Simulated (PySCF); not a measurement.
# GeO (SMILES [O]=[Ge]): CCSD(T)/STO-3G

What is the vertical ionisation energy of GeO at CCSD(T)/STO-3G? The job is set up through a Python script.

The calculation is run with PySCF 2.14.0.

14 further runs of the same task are left out: 6 that didn't finish, 8 set aside as unsound or not needed.

## (1) The structure to begin with

The species is GeO (2 atoms), meant as a singlet with charge 0. SMILES: `[O]=[Ge]`. The shape is that of a PBE0-D4/def2-TZVP optimisation.

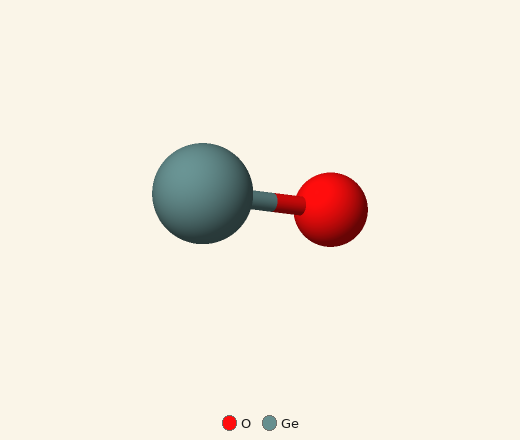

The structure, seen from a chosen angle (oxygen red, germanium teal).

## (2) A single-point energy at CCSD(T)/STO-3G

Contents of input.py:

```python
from pyscf import gto, scf, cc

mol = gto.M(
    atom='''
O      0.000000     0.000000    -0.043539
Ge     0.000000     0.000000     3.022674
''',
    verbose=3,
    basis='sto-3g',
    max_memory=1860,
    spin=0,
    charge=0,
    unit='bohr',
)

mf = scf.RHF(mol)
mf.conv_tol = 1e-10
mf.kernel()
if not mf.converged:
    mf = mf.newton().run(mf.mo_coeff, mf.mo_occ)

mycc = cc.CCSD(mf, frozen=10)
mycc.kernel()
e_t = mycc.ccsd_t()
energy = mycc.e_tot + e_t
print(f'total energy: {energy:.8f} hartree')
```

On the command line:

```console
$ OMP_NUM_THREADS=1 python input.py
```

Log:

```text
converged SCF energy = -2125.54708949737
E(CCSD) = -2125.687985829019  E_corr = -0.1408963316451697
CCSD(T) correction = -0.0197052184244676
total energy: -2125.70769105 hartree
```

It took 0.99 s on 1 thread of Arm Neoverse V1, shared host; peak memory 0.1 GiB.

## (3) The doublet cation

Contents of job.py:

```python
from pyscf import gto, scf, cc

mol = gto.M(
    atom='''
O    0.000000   0.000000  -0.023040
Ge   0.000000   0.000000   1.599530
''',
    charge=1,
    verbose=3,
    spin=1,
    max_memory=1860,
    basis='sto-3g',
)

calc0 = scf.UHF(mol)
calc0.conv_tol = 1e-10
calc0.kernel()
if not calc0.converged:
    calc0 = calc0.newton().run(calc0.mo_coeff, calc0.mo_occ)

mycc = cc.CCSD(calc0, frozen=10)
mycc.kernel()
e_t = mycc.ccsd_t()
etot = mycc.e_tot + e_t
print('Final energy', etot)
```

On the command line:

```console
$ OMP_NUM_THREADS=1 python job.py
```

Log:

```text
converged SCF energy = -2125.3198807807  <S^2> = 0.81324546  2S+1 = 2.0622759
E(UCCSD) = -2125.43393298616  E_corr = -0.1140522054654072
UCCSD(T) correction = -0.0150087939044589
Final energy -2125.448941780065
```

It took 0.98 s on 1 thread of Arm Neoverse V1, shared host; peak memory 0.1 GiB.

## (4) What came out

Level: CCSD(T)/STO-3G, 10 core orbitals frozen.

| quantity | value |
| --- | --- |
| singlet GeO: total energy | -2125.70769 Eh |
| singlet GeO: dipole moment (Hartree–Fock density) | 1.54 D |
| singlet GeO: HOMO energy (Hartree–Fock orbitals) | -7.64 eV |
| singlet GeO: LUMO energy (Hartree–Fock orbitals) | 6.31 eV |
| singlet GeO: HOMO–LUMO gap (Hartree–Fock orbitals) | 13.95 eV |
| singlet GeO: correlation energy (10 core orbitals frozen) | -160.6 mEh |
| singlet GeO: (T) correction | -19.71 mEh |
| singlet GeO: T1 diagnostic | 0.031 |
| doublet cation: total energy | -2125.44894 Eh |
| doublet cation: HOMO energy (Hartree–Fock orbitals) (highest over α and β) | -18.13 eV |
| doublet cation: LUMO energy (Hartree–Fock orbitals) (lowest over α and β) | -4.49 eV |
| doublet cation: correlation energy (10 core orbitals frozen) | -129.1 mEh |
| doublet cation: (T) correction | -15.01 mEh |
| doublet cation: ⟨S²⟩ of the reference determinant | 0.813 |
| doublet cation: T1 diagnostic | 0.067 |
| vertical ionisation energy (to the doublet cation) | 7.041 eV |

The vertical ionisation energy comes to 7.04 eV (679 kJ/mol). In a minimal basis such a difference can be off by several eV, whatever the method. The T1 diagnostic (singlet GeO) of 0.031 is above the customary mark for such species, so a single reference may not serve. The triples (singlet GeO) make up 12.3 % of the correlation energy. The T1 diagnostic (doublet cation) of 0.067 is above the customary mark for such species, so a single reference may not serve. The triples (doublet cation) make up 11.6 % of the correlation energy.
